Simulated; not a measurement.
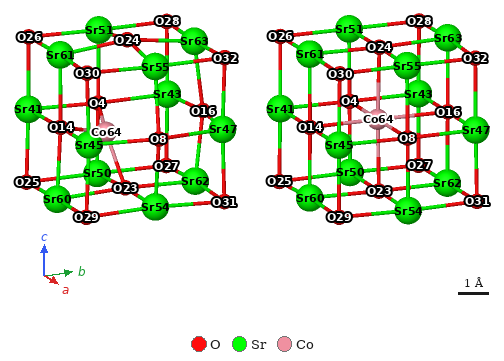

Two geometries of a defect cell of composition O₃₂Sr₃₁Co (cell charge −1), drawn at one scale. One is the start of a relaxation, the other its converged end. A ball-and-stick model of the atoms within 5.0 Å of the atom that moves most (axes of the cell of the calculation (origin shifted)), seen slightly off an axis.

All numbers below come from DFT, PBEsol, PAW, plane waves. Settings: plane-wave cutoff 420 eV; k-point mesh 1 × 1 × 1; mesh shifted by (0.25, 0.25, 0.25); collinear spin; atoms relaxed in a fixed cell; force threshold 0.03 eV/Å; at most 80 steps.

Q: Which of the two is the end point?

A: The left one is the relaxed one. The energy falls by 1.070 eV per cell of the calculation in 8 accepted moves (10 points after the start). Largest force component: 0.85 eV/Å at the start, 0.0056 eV/Å at the end. The line search rejected the trial step at point 1 of the run. 1 step only repeated the SCF at the same geometry. The largest move is that of Co64, 0.89 Å along [−1 −1 −1]. Largest moves by element: Co 0.89 Å, O 0.28 Å, Sr 0.13 Å. The cell doesn't change. Among the contacts that change: O16–Co64 2.563 → 3.452 Å, O24–Co64 2.568 → 3.452 Å, O8–Co64 2.641 → 3.452 Å, Sr41–Co64 3.572 → 2.914 Å.

Limits of the set-up: the cell is charged, on a uniform background, and energies carry no finite-size correction.

Timing: the PBEsol relaxation behind this (64 atoms in its input) took 13 s of wall time on one NVIDIA GB200 GPU, with 8 threads of Arm Neoverse V2. The command was `dft run in.yaml --threads 8 --pin off --max-ram 118750MiB --runs-dir r --events-out ev --progress --plain --backend cuda --devices 0, --max-vram 170GiB`. The host was shared with other jobs. The program was a development build.
